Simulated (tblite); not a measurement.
**Frequency calculation, with input and output: C5H11BF3N**

The run: frequency calculation of C5H11BF3N, SMILES FC[C@@H]1C[C@H]1[NH2+][BH2-]C(F)F. Method and program: GFN2-xTB harmonic vibrations, gas phase (tblite 0.8.0).

It belongs to a series of runs on one base structure; here: H on B replaced by CHF2.

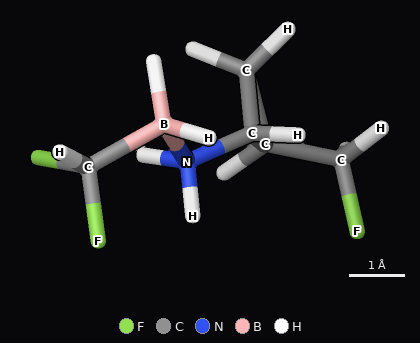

*The structure (stick view, seen at a tilt).*

Input file:
```
{"job": {"kind": "ir", "xc": "GFN2-xTB", "basis": "xTB"}, "charge": 0, "multiplicity": 1}
F     -3.100041    -1.741602    -0.709665
C     -3.104519    -0.435155    -0.276061
C     -1.834845    -0.141681     0.478264
C     -1.258538     1.247314     0.476726
C     -0.574747     0.160159    -0.287937
N      0.694846    -0.342206     0.182330
B      2.016274     0.434703    -0.372964
C      3.209694    -0.346054     0.420652
F      3.173766    -1.705779     0.174173
F      3.033278    -0.268224     1.791269
H     -3.990045    -0.320631     0.358112
H     -3.197200     0.191377    -1.168356
H     -1.733378    -0.724447     1.386762
H     -1.771501     2.017759    -0.076148
H     -0.792528     1.604258     1.381863
H     -0.620676     0.186519    -1.368951
H      0.747673    -0.284125     1.199290
H      0.813948    -1.322612    -0.076048
H      2.091873     0.259973    -1.541739
H      1.949015     1.568581    -0.038773
H      4.238729    -0.021182     0.221432
```

The first line tells a small driver script what to run in tblite; the rest is the geometry in Å.

Launch command:
```bash
OMP_NUM_THREADS=1 python <driver script> task.json out
```

Log:
```
mode    cm-1     km/mol
  1      35.4      2.61
  2      42.2      2.95
  3      65.2      3.01
  4      82.2      4.90
  5      96.6     10.62
  6     164.7      6.38
  7     174.8     29.65
  8     301.1      7.00
  9     320.9      2.26
 10     375.7     10.80
 11     407.1      1.13
 12     453.0     10.84
 13     480.7      3.18
 14     574.1      9.75
 15     670.6      4.97
 16     755.0     44.12
 17     776.2      3.75
 18     833.2     17.30
 19     842.3    101.80
 20     878.4      5.81
 21     902.3      1.20
 22     932.8      1.26
 23     969.4     21.81
 24     999.8     95.35
 25    1010.6      8.36
 26    1026.4     50.76
 27    1044.8     78.13
 28    1054.4     37.23
 29    1071.2     15.22
 30    1078.5     30.42
 31    1087.1     38.10
 32    1118.4     20.99
 33    1158.8      5.90
 34    1200.2      5.49
 35    1203.8    222.68
 36    1215.6     14.81
 37    1223.4     58.38
 38    1236.9      7.08
 39    1250.7     12.09
 40    1267.3      9.34
 41    1292.1     20.42
 42    1325.4      6.67
 43    1409.3     12.13
 44    1442.3      0.91
 45    1478.1      9.91
 46    1498.3     77.42
 47    2530.8    123.83
 48    2538.7    189.01
 49    2925.1     59.29
 50    2944.6     25.93
 51    2957.0     23.34
 52    3047.1     15.08
 53    3071.7      8.51
 54    3105.7      8.69
 55    3121.8     12.78
 56    3312.3     13.30
 57    3328.9     10.44
```

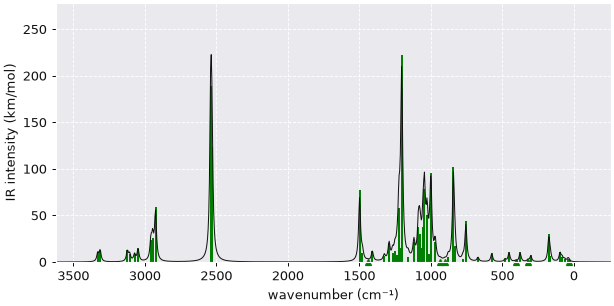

*Harmonic infrared spectrum, unscaled: sticks (degenerate modes added up, dark ones marked on the axis) with a Lorentzian envelope of 16 cm⁻¹ full width, scaled to the tallest stick.*

57 modes from 35 to 3329 cm⁻¹, none imaginary. The strongest line is at 1204 cm⁻¹ (223 km/mol).

Results in brief:

- outcome: converged
- total energy: −943.3485 eV
- zero-point energy: 102.5160 kcal/mol
- hardware: 1 CPU thread, shared host
- wall time: 1.3 s
- peak memory: 0.18 GiB

Hardware: one thread of Arm Neoverse N1. The machine was shared with other jobs.
